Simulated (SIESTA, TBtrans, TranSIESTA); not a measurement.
# 5 atomic layers of CdS(001), S-terminated, between Ag(100) leads: electron transport, part 4 of 4

Aim: how much does the transmission of 5 atomic layers of CdS(001), S-terminated, between Ag(100) leads hang on the level of theory, and what does each level cost? The current runs along the third cell vector; the first and last atoms are layers of the leads.

SIESTA 5.4.2, TranSIESTA 5.4.2 and TBtrans 5.4.2; PBE, numerical atomic orbitals (DZP), PseudoDojo norm-conserving files converted to PSML; other levels are named step by step (the session's first sound run).

So far, conductance (G₀): step 4 (transmission at zero bias, case PBE, DZP) 0.0529; step 6 (case basis TZP) 0.0571; step 8 (case energy shift 0.02 Ry) 0.0513.

## Step 10: T(E) at 0 V, case basis SZP

This step: PBE, numerical atomic orbitals (SZP), PseudoDojo norm-conserving files converted to PSML; open system by non-equilibrium Green functions (TBtrans 5.4.2).

Input file TBT.fdf:

```
TS.Voltage 0 eV
%block TBT.k
  12 0 0 0.0
  0 12 0 0.0
  0 0 1 0.0
%endblock TBT.k
%block TBT.Contour.line
  from -1.02 eV to 1.02 eV
  delta 0.04 eV
  method mid-rule
%endblock TBT.Contour.line
TBT.T.Bulk true
TBT.DOS.Gf true
TBT.T.Eig 0
TBT.Elecs.Eta 0.0001 eV
%include DEV.fdf
```

The run is started by

```
> OMP_NUM_THREADS=1 mpirun -n 4 tbtrans TBT.fdf > szp.tbt0.out
```

Log:

```text
[set-up: chosen lines alone; mixer, timer, moment and ruler lines and repeats of a warning are left out throughout]
                           *  WELCOME TO TBtrans  *
reinit: Reading from file TBT.fdf
reinit: System Label: DEV
tbt: Number of transport k-points = 74
tbt: Electronic temperature (reference)             =  300.0000 K
tbt: No applied bias
tbt:           >> Electrodes <<
tbt: >> Left
tbt:   Chemical shift                               =    0.000000 eV
tbt:   Electronic temperature                       =  300.000000 K
[...]
tbt:   Electronic temperature                       =  300.000000 K
tbt:   Electrode self-energy imaginary Eta          =  0.1000E-03 eV
ts:              >> TBtrans contour <<
 Left principal cell is perfect!
 Right principal cell is perfect!
Region (15): [A]-device
  [ 9 -- 23 ]
  [ 1 -- 8 ]
  [ 9 -- 14 ]
  [ 24 -- 31 ]
  [ 17 -- 23 ]
Region (3): [TRI] device region
tbt: [memory] sum of electrode and sparse: 6.690 MB
tbt: Estimated file size of DEV.TBT.nc: 5.680 MB
[...]
Currents (ensure entire Fermi function window):
Left -> Right, V [V] / I [A]:  0.00000     V /  0.00000     A
Left -> Right, V [V] / P [W]:  0.00000     V /  0.00000     W
```

It took 2.1 min on 4 MPI ranks of Arm Neoverse V1, shared host; peak memory 0.2 GiB.

One spin. Transmission against energy, zero at the Fermi level:

| energy (eV) | transmission |
| --- | --- |
| -1.000 | 0.0570 |
| -0.880 | 0.0500 |
| -0.760 | 0.0456 |
| -0.640 | 0.0425 |
| -0.520 | 0.0406 |
| -0.400 | 0.0396 |
| -0.280 | 0.0398 |
| -0.160 | 0.0393 |
| -0.040 | 0.0406 |
| 0.000 | 0.0412 |
| 0.040 | 0.0419 |
| 0.160 | 0.0448 |
| 0.280 | 0.0529 |
| 0.400 | 0.0784 |
| 0.520 | 0.0693 |
| 0.640 | 0.0822 |
| 0.760 | 0.0985 |
| 0.880 | 0.120 |
| 1.000 | 0.147 |

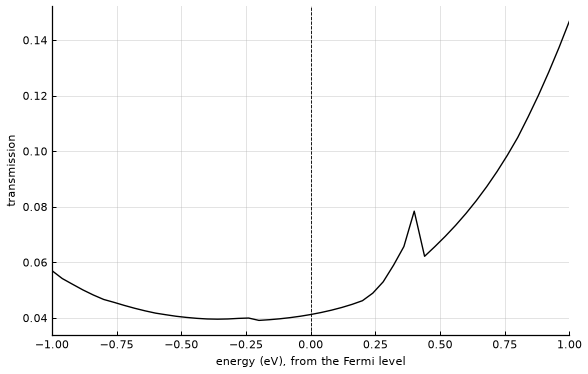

Transmission, plotted against energy.

The conductance is 0.0413 G0, 22 % under that of the case PBE, DZP. The thermopower is negative, since T(E) rises through the Fermi level. Per area that is a resistance of 0.0539 Ω µm².

## Step 11: The junction at zero bias, case two zetas on s and p semicore shells

This step: PBE, numerical atomic orbitals (DZP), PseudoDojo norm-conserving files converted to PSML; open system by non-equilibrium Green functions (TranSIESTA 5.4.2).

Changed here: two zetas on s and p semicore shells. A second zeta on the semicore shells lowers the energy and can shift d bands. The electrode was run again at this level first.

Input file DEV.fdf:

```
SystemLabel DEV
NumberOfAtoms 31
NumberOfSpecies 3
%block ChemicalSpeciesLabel
  1 47 Ag
  2 16 S
  3 48 Cd
%endblock ChemicalSpeciesLabel
LatticeConstant 1.0 Ang
%block LatticeVectors
  4.150000 0.000000 0.000000
  0.000000 4.150000 0.000000
  0.000000 0.000000 33.970360
%endblock LatticeVectors
AtomicCoordinatesFormat Ang
%block AtomicCoordinatesAndAtomicSpecies
  0.000000 0.000000 1.037500 1
  2.075000 2.075000 1.037500 1
  2.075000 0.000000 3.112500 1
  0.000000 2.075000 3.112500 1
  0.000000 0.000000 5.187500 1
  2.075000 2.075000 5.187500 1
  2.075000 0.000000 7.262500 1
  0.000000 2.075000 7.262500 1
  0.000000 0.000000 9.337500 1
  2.075000 2.075000 9.337500 1
  2.075000 0.000000 11.412500 1
  0.000000 2.075000 11.412500 1
  0.000000 0.000000 12.945724 2
  2.075000 0.000000 14.446702 3
  2.075000 2.075000 15.947680 2
  0.000000 2.075000 17.448658 3
  0.000000 0.000000 18.949636 2
  2.075000 0.000000 20.482860 1
  0.000000 2.075000 20.482860 1
  0.000000 0.000000 22.557860 1
  2.075000 2.075000 22.557860 1
  2.075000 0.000000 24.632860 1
  0.000000 2.075000 24.632860 1
  0.000000 0.000000 26.707860 1
  2.075000 2.075000 26.707860 1
  2.075000 0.000000 28.782860 1
  0.000000 2.075000 28.782860 1
  0.000000 0.000000 30.857860 1
  2.075000 2.075000 30.857860 1
  2.075000 0.000000 32.932860 1
  0.000000 2.075000 32.932860 1
%endblock AtomicCoordinatesAndAtomicSpecies
XC.Functional GGA
XC.Authors PBE
PAO.BasisSize DZP
PAO.EnergyShift 0.01 Ry
PAO.SplitNorm 0.15
Mesh.Cutoff 300 Ry
ElectronicTemperature 300 K
Spin non-polarized
MaxSCFIterations 200
SCF.MustConverge true
SCF.DM.Tolerance 0.002
SCF.H.Tolerance 0.03 eV
TS.SCF.DM.Tolerance 0.0001
TS.SCF.H.Tolerance 2.205e-04 Ry
SCF.Mixer.Method Pulay
SCF.Mixer.Weight 0.05
SCF.Mixer.History 10
WriteMullikenPop 1
%block PAO.Basis
Ag 4
  n=4 0 2
    0.0 0.0
  n=5 0 2 P 1
    0.0 0.0
  n=4 1 2
    0.0 0.0
  n=4 2 2
    0.0 0.0
Cd 4
  n=4 0 2
    0.0 0.0
  n=5 0 2 P 1
    0.0 0.0
  n=4 1 2
    0.0 0.0
  n=4 2 2
    0.0 0.0
%endblock PAO.Basis
%block kgrid.MonkhorstPack
  6 0 0 0.0
  0 6 0 0.0
  0 0 2 0.0
%endblock kgrid.MonkhorstPack
%block TS.Elecs
  Left
  Right
%endblock TS.Elecs
%block TS.Elec.Left
  HS ELEC.TSHS
  DM-init bulk
  chemical-potential Left
  semi-inf-direction -A3
  electrode-position 1
  bulk true
  Eta 0.0001 eV
  Out-of-core true
  tbt.Out-of-core false
%endblock TS.Elec.Left
%block TS.Elec.Right
  HS ELEC.TSHS
  DM-init bulk
  chemical-potential Right
  semi-inf-direction +A3
  electrode-position end -1
  bulk true
  Eta 0.0001 eV
  Out-of-core true
  tbt.Out-of-core false
%endblock TS.Elec.Right
%block TS.ChemPots
  Left
  Right
%endblock TS.ChemPots
%block TS.ChemPot.Left
  mu V/2
  contour.eq
    begin
      C-Left
      T-Left
    end
%endblock TS.ChemPot.Left
%block TS.Contour.C-Left
  part circle
  from -130.0 eV + V/2 to -10 kT + V/2
  points 40
  method g-legendre
%endblock TS.Contour.C-Left
%block TS.Contour.T-Left
  part tail
  from prev to inf
  points 10
  method g-fermi
%endblock TS.Contour.T-Left
%block TS.ChemPot.Right
  mu -V/2
  contour.eq
    begin
      C-Right
      T-Right
    end
%endblock TS.ChemPot.Right
%block TS.Contour.C-Right
  part circle
  from -130.0 eV - V/2 to -10 kT - V/2
  points 40
  method g-legendre
%endblock TS.Contour.C-Right
%block TS.Contour.T-Right
  part tail
  from prev to inf
  points 10
  method g-fermi
%endblock TS.Contour.T-Right
TS.Elecs.Neglect.Principal true
TS.Contours.Eq.Pole 2.5 eV
%block TS.Contours.nEq
  neq
%endblock TS.Contours.nEq
%block TS.Contour.nEq.neq
  part line
  from -|V|/2 - 5 kT to |V|/2 + 5 kT
  delta 0.02 eV
  method mid-rule
%endblock TS.Contour.nEq.neq
Diag.ParallelOverK true
SaveElectrostaticPotential true
DM.UseSaveDM true
SolutionMethod transiesta
TS.Voltage 0 eV
TS.SCF.dQ.Converge false
TS.Contours.nEq.Eta 0.005 eV
```

The run is started by

```
> OMP_NUM_THREADS=1 mpirun -n 4 siesta DEV.fdf > semicore.scf0.out
```

Log:

```text
[...]
initatomlists: Number of atoms, orbitals, and projectors:     31   683   558
siesta: k-grid: Number of k-points = 46
ts: Voltage                                         =    0.0000 Volts
Attempting to read DM, EDM from TSDE file... Failed...
Attempting to read DM from file... Failed...
InitMesh: MESH = 48 x 48 x 360 = 829440
[...]
iscf     Eharris(eV)        E_KS(eV)     FreeEng(eV)     dDmax    Ef(eV) dHmax(eV)
[...]
ts-scf:   15  -142362.328408  -142362.274236  -142362.274236  0.000623 -2.716740  0.031589
[...]
ts-scf:   17  -142362.288537  -142362.282523  -142362.282523  0.000061 -2.716740  0.005971
ts-q:   247.724   151.707     0.273   151.707     0.300  0.379E-02
ts-scf:   18  -142362.279455  -142362.281027  -142362.281027  0.000033 -2.716740  0.002069
[...]
SCF Convergence by DM+H criterion
max |DM_out - DM_in|         :     0.0000326453
max |H_out - H_in|      (eV) :     0.0020685193
     Q(TS) - Q(dev)          :     0.0037897373
SCF cycle converged after 18 iterations
Total charge                  [Q]  :    552.00379
Excess charge                [dQ]  :  3.78974E-03
siesta:         Total = -120091.435357
siesta:         Fermi =      -2.716740
Job completed
```

Wall time 11 min (4 MPI ranks); peak memory 1.4 GiB.

The open region is not held to a fixed charge; it ends 0.0038 electron over neutrality, which is small.

## Step 12: Transmission at zero bias, case two zetas on s and p semicore shells

This step: PBE, numerical atomic orbitals (DZP), PseudoDojo norm-conserving files converted to PSML; open system by non-equilibrium Green functions (TBtrans 5.4.2).

TBT.fdf is that of step 10.

The run is started by

```
> OMP_NUM_THREADS=1 mpirun -n 4 tbtrans TBT.fdf > semicore.tbt0.out
```

Log:

```text
[set-up: chosen lines alone; mixer, timer, moment and ruler lines and repeats of a warning are left out throughout]
                           *  WELCOME TO TBtrans  *
reinit: Reading from file TBT.fdf
reinit: System Label: DEV
tbt: Number of transport k-points = 74
tbt: Electronic temperature (reference)             =  300.0000 K
tbt: No applied bias
tbt:           >> Electrodes <<
tbt: >> Left
tbt:   Chemical shift                               =    0.000000 eV
tbt:   Electronic temperature                       =  300.000000 K
[...]
tbt:   Electronic temperature                       =  300.000000 K
tbt:   Electrode self-energy imaginary Eta          =  0.1000E-03 eV
ts:              >> TBtrans contour <<
 Left principal cell is perfect!
 Right principal cell is perfect!
Region (15): [A]-device
  [ 9 -- 23 ]
  [ 1 -- 8 ]
  [ 9 -- 14 ]
  [ 24 -- 31 ]
  [ 17 -- 23 ]
Region (3): [TRI] device region
tbt: [memory] sum of electrode and sparse: 12.504 MB
tbt: Estimated file size of DEV.TBT.nc: 9.886 MB
[...]
Currents (ensure entire Fermi function window):
Left -> Right, V [V] / I [A]:  0.00000     V /  0.00000     A
Left -> Right, V [V] / P [W]:  0.00000     V /  0.00000     W
```

Wall time 11 min (4 MPI ranks); peak memory 0.24 GiB.

One spin. Transmission against energy, zero at the Fermi level:

| energy (eV) | transmission |
| --- | --- |
| -1.000 | 0.0696 |
| -0.880 | 0.0603 |
| -0.760 | 0.0551 |
| -0.640 | 0.0515 |
| -0.520 | 0.0494 |
| -0.400 | 0.0487 |
| -0.280 | 0.0486 |
| -0.160 | 0.0500 |
| -0.040 | 0.0526 |
| 0.000 | 0.0538 |
| 0.040 | 0.0552 |
| 0.160 | 0.0616 |
| 0.280 | 0.0716 |
| 0.400 | 0.0927 |
| 0.520 | 0.101 |
| 0.640 | 0.121 |
| 0.760 | 0.146 |
| 0.880 | 0.177 |
| 1.000 | 0.211 |

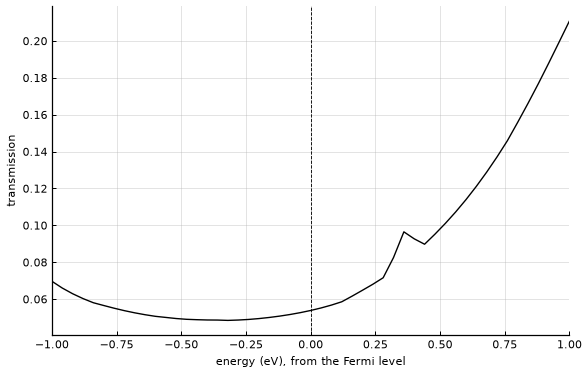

Transmission, plotted against energy.

The conductance is 0.0540 G0, 1.9 % over that of the case PBE, DZP. The thermopower is negative, since T(E) rises through the Fermi level. Per area that is a resistance of 0.0412 Ω µm².

## Step 13: Levels compared

This step: transmission of one junction over levels of basis, functional and code, with cost (SIESTA post-processed).

The levels are set side by side. They share one geometry, unless a row names other leads, so they differ by the settings that each row names.

Times from shared hosts. Ladder, by row:

| level | program | T at E_F, sum over listed spins | conductance (G0) | r.m.s. of T(E) from the first row | core-minutes, all zero-bias steps |
| --- | --- | --- | --- | --- | --- |
| PBE, DZP | TBtrans | 0.05281 | 0.05295 | 0 | 54.06 |
| basis TZP | TBtrans | 0.05691 | 0.05707 | 0.009688 | 114.1 |
| energy shift 0.02 Ry | TBtrans | 0.05114 | 0.0513 | 0.006705 | 51.42 |
| basis SZP | TBtrans | 0.04118 | 0.04127 | 0.0261 | 18.54 |
| two zetas on s and p semicore shells | TBtrans | 0.05382 | 0.05396 | 0.002957 | 88.91 |

1e-10 stands for smaller values and for energies where a level's lead has no channel. The transmission by energy, zero at the Fermi level:

| energy (eV) | PBE, DZP | basis TZP | energy shift 0.02 Ry | basis SZP | two zetas on s and p semicore shells |
| --- | --- | --- | --- | --- | --- |
| -1.000 | 0.0664 | 0.0680 | 0.0635 | 0.0570 | 0.0696 |
| -0.800 | 0.0547 | 0.0564 | 0.0514 | 0.0466 | 0.0565 |
| -0.600 | 0.0494 | 0.0513 | 0.0462 | 0.0417 | 0.0506 |
| -0.400 | 0.0477 | 0.0499 | 0.0446 | 0.0396 | 0.0487 |
| -0.200 | 0.0485 | 0.0515 | 0.0461 | 0.0391 | 0.0494 |
| 0.000 | 0.0528 | 0.0569 | 0.0511 | 0.0412 | 0.0538 |
| 0.200 | 0.0632 | 0.0694 | 0.0633 | 0.0462 | 0.0648 |
| 0.400 | 0.108 | 0.119 | 0.0855 | 0.0784 | 0.0927 |
| 0.600 | 0.112 | 0.126 | 0.118 | 0.0776 | 0.114 |
| 0.800 | 0.153 | 0.172 | 0.165 | 0.105 | 0.156 |
| 1.000 | 0.207 | 0.228 | 0.222 | 0.147 | 0.211 |

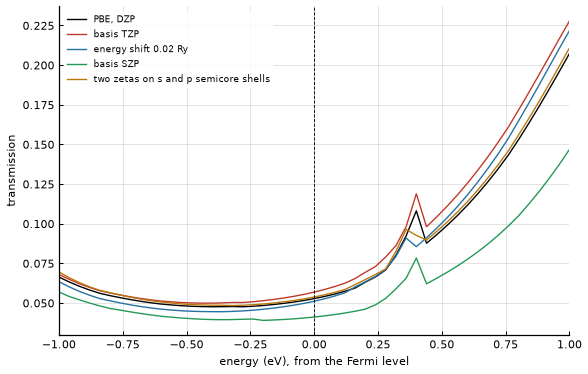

Transmission, plotted against energy.

## Step 14: The electrode run with other settings

This step: PBE, numerical atomic orbitals (6-31G), PseudoDojo norm-conserving files converted to PSML; periodic bulk run (SIESTA 5.4.2).

System of this step: principal layer of the lead. The cell holds 8 atoms: 8 Ag. Its edges and angles: a = 4.150 Å, b = 4.150 Å, c = 8.300 Å, α = 90.0°, β = 90.0°, γ = 90.0°. The structure's axis is c.

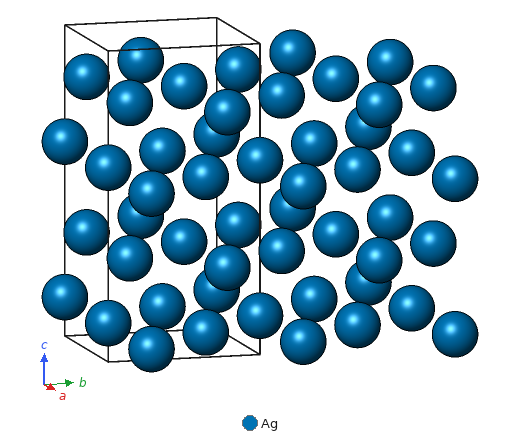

The cell of this step (silver blue). 2×2×1 cells are drawn. Some periodic images of atoms are drawn too.

Input file ELEC.fdf:

```
SystemLabel ELEC
NumberOfAtoms 8
NumberOfSpecies 3
%block ChemicalSpeciesLabel
  1 47 Ag
  2 16 S
  3 48 Cd
%endblock ChemicalSpeciesLabel
LatticeConstant 1.0 Ang
%block LatticeVectors
  4.150000 0.000000 0.000000
  0.000000 4.150000 0.000000
  0.000000 0.000000 8.300000
%endblock LatticeVectors
AtomicCoordinatesFormat Ang
%block AtomicCoordinatesAndAtomicSpecies
  0.000000 0.000000 1.037500 1
  2.075000 2.075000 1.037500 1
  2.075000 0.000000 3.112500 1
  0.000000 2.075000 3.112500 1
  0.000000 0.000000 5.187500 1
  2.075000 2.075000 5.187500 1
  2.075000 0.000000 7.262500 1
  0.000000 2.075000 7.262500 1
%endblock AtomicCoordinatesAndAtomicSpecies
XC.Functional GGA
XC.Authors PBE
PAO.BasisSize 6-31G
PAO.EnergyShift 0.01 Ry
PAO.SplitNorm 0.15
Mesh.Cutoff 300 Ry
ElectronicTemperature 300 K
Spin non-polarized
MaxSCFIterations 100
SCF.MustConverge true
SCF.DM.Tolerance 0.0001
SCF.H.Tolerance 0.001 eV
SCF.Mixer.Method Pulay
SCF.Mixer.Weight 0.05
SCF.Mixer.History 10
WriteMullikenPop 1
%block kgrid.MonkhorstPack
  6 0 0 0.0
  0 6 0 0.0
  0 0 12 0.0
%endblock kgrid.MonkhorstPack
Diag.ParallelOverK true
TS.HS.Save true
TS.DE.Save true
```

The run is started by

```
> OMP_NUM_THREADS=1 mpirun -n 4 siesta ELEC.fdf > dzp.v0.lead.out
```

Log:

```text
[citations, the echo of the input, basis dumps, timers and the abort block are left out]
Parallelisations: MPI
NetCDF support
NetCDF-4 support
Lua support
DFT-D3 support

Runtime information:

                           ***********************
                           *  WELCOME TO SIESTA  *
                           ***********************

 NOTE: Siesta V5 introduces some new defaults for basis-set generation
 NOTE: which might lead to slightly different numerical results.
 NOTE: Please see the manual for full details and compatibility measures.

reinit: Reading from file ELEC.fdf

reinit: -----------------------------------------------------------------------
reinit: System Name:
reinit: -----------------------------------------------------------------------
reinit: System Label: ELEC
reinit: -----------------------------------------------------------------------

initatom: Reading input for the pseudopotentials and atomic orbitals ----------
Species number:   1 Atomic number:   47 Label: Ag
Species number:   2 Atomic number:   16 Label: S
Species number:   3 Atomic number:   48 Label: Cd

size_name: Incorrect basis-size option specified, active options are:
  SZ or MINIMAL
  SZP, SZSP, SZ1P, SZP1
  DZ
  DZP, DZSP, DZP1, DZ1P or STANDARD
  DZDP, DZP2, DZ2P
  TZ
  TZP, TZSP, TZP1, TZ1P
  TZDP, TZP2, TZ2P
  TZTP, TZP3, TZ3P

stopping program
stopping program
Stopping Program from Node:    0
Stopping Program from Node:    0
```

Wall time 0.53 s (4 MPI ranks); peak memory 0.21 GiB.

The program refused the input before any cycle.

The fault put into the input: an unknown basis size (basis = "6-31G").

The program knows SZ, DZ, TZ and their polarised forms alone.

## Step 15: What came out

```yaml
conductance_pbe_dzp: 0.0529 G₀
conductance_basis_tzp: 0.0571 G₀
conductance_energy_shift_0p02_ry: 0.0513 G₀
conductance_basis_szp: 0.0413 G₀
conductance_two_zetas_on_s_and_p_semicore_shells: 0.0540 G₀
```

What this shows: The conductance is 0.0529 G0 by PBE, DZP and spans 0.0413 (basis SZP) to 0.0571 G0 (basis TZP) over the 5 levels of the ladder counted here; side tests aren't counted. So the choice matters moderately. In the case PBE, DZP the junction passes 2.9 % of what the lead's channels allow. Among rungs that give a conductance the cost spans 19 to 114 core-minutes on shared hosts, where costs within about 30 % count as alike and the number of cycles enters too; among the ladder's rungs the cheapest within 10 % of the conductance by PBE, DZP is energy shift 0.02 Ry or PBE, DZP, a match at the Fermi level that need not hold over the whole curve. The geometry stands as built, unrelaxed; at zero bias the first case bears forces up to 0.83 eV/Å on atoms away from the electrode layers. The transverse mesh and the energy step were not refined, so the conductance is not shown to be converged. TranSIESTA warns that the electrodes have fewer than the 20 k-points along the current that it recommends. The barrier is strained to the lead's lattice, with one termination and registry; semilocal functionals give it too small a gap. Of the session's 17 records, 4 are not shown: repeated electrode runs and relaxations, cycles of the same form as earlier ones, some side tests of settings, or summaries that rest on unsound runs.

[Logs are printed without paths, hosts, clocks, repeated set-up lines and the standing remarks that a program may print on its own settings, such as how far it seeks lower states.]

[Hosts, paths, dates, database ids (printed as entryN), source tags and the programs' standing remarks are cut or masked in the printed files.]

[The hand estimate by Mott's formula is printed only where it lies within 25 % of the full integral.]
